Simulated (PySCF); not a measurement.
At⁺: atomic calculation

System: At⁺, configuration 1s2 2s2 2p6 3s2 3p6 3d10 4s2 4p6 4d10 4f14 5s2 5p6 5d10 6s2 6p3 6d1, multiplicity 5.
Method: unrestricted B3LYP, def2-TZVPPD with ECP60, scalar-relativistic core potential (PySCF).

### The program's output (extracts)
```
damping factor = 0
level_shift factor = 0
DIIS = <class 'pyscf.scf.diis.CDIIS'>
diis_start_cycle = 1
diis_space = 10
diis_damp = 0
SCF conv_tol = 1e-09
SCF conv_tol_grad = None
number electrons alpha = 14  beta = 10
XC functionals = B3LYP
    P. J. Stephens, F. J. Devlin, C. F. Chabalowski, and M. J. Frisch.,  J. Phys. Chem. 98, 11623 (1994)
cycle= 1 E= -261.827720235955  delta_E= -0.0065  |g|= 0.0105  |ddm|= 0.493
cycle= 2 E= -261.827768247566  delta_E= -4.8e-05  |g|= 0.00629  |ddm|= 0.0314
cycle= 3 E= -261.827779235151  delta_E= -1.1e-05  |g|= 0.000472  |ddm|= 0.0116
cycle= 4 E= -261.827779326702  delta_E= -9.16e-08  |g|= 5.56e-05  |ddm|= 0.00119
cycle= 5 E= -261.827779329547  delta_E= -2.84e-09  |g|= 5.08e-06  |ddm|= 0.000213
cycle= 6 E= -261.827779329591  delta_E= -4.45e-11  |g|= 2.82e-07  |ddm|= 2.75e-05
converged SCF energy = -261.827779329591  <S^2> = 6.0008294  2S+1 = 5.0003317
```

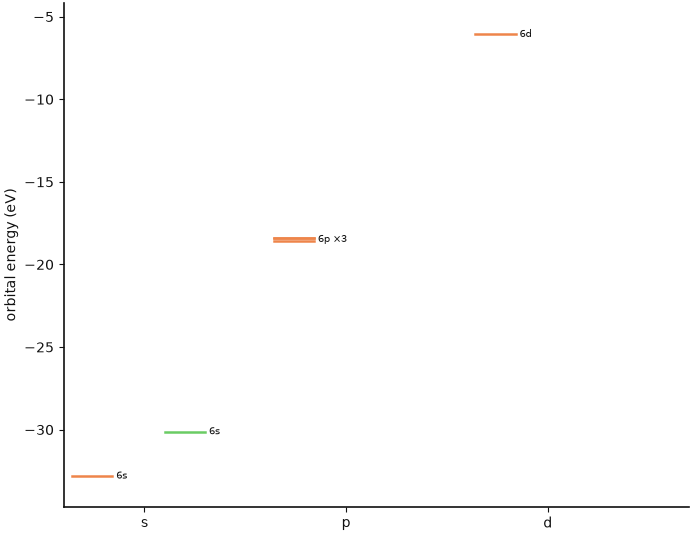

Figure 1. Orbital energies of the mean field, from the top down to −32.8 eV, by angular momentum, α spin at the left of each column and β at the right; ×n counts the orbitals under one label. Empty levels that the record names by l alone aren't drawn. The highest filled orbital is 6d α at −6.06 eV, the lowest empty one p β at −14.8 eV.

### The input
```python
from pyscf import gto, scf, dft, mp, cc
mol = gto.M(atom="At 0 0 0", charge=1, spin=4, symmetry="D2h",
            basis="def2-TZVPPD",
            ecp="def2-TZVPPD")
mf = dft.UKS(mol, xc="B3LYP")
mf.irrep_nelec = {'Ag': (4, 4), 'B1g': (2, 1), 'B2g': (1, 1), 'B3g': (1, 1), 'B1u': (2, 1), 'B2u': (2, 1), 'B3u': (2, 1)}
mf.kernel()
```

The script is an equivalent of what the driver set up; the driver started from orbitals of its own, so the log can be shorter than this script's would be, and it computed the properties (radii, ⟨L²⟩, response) afterwards. It held the occupations shell by shell, which the script's counts by irreducible representation don't always enforce.

### Key numbers

```
                                                quantity                      value
                                                 outcome                  converged
total energy (valence electrons, under a core potential)        −261.827779 hartree
                                                    ⟨S²⟩                      6.001
                                                    ⟨L²⟩                       6.00
                                          SCF iterations                          6
                                                hardware  1 CPU thread, shared host
                                                CPU time    1.5 s (integrals apart)
```

### Notes

This is not the ground configuration of the species.
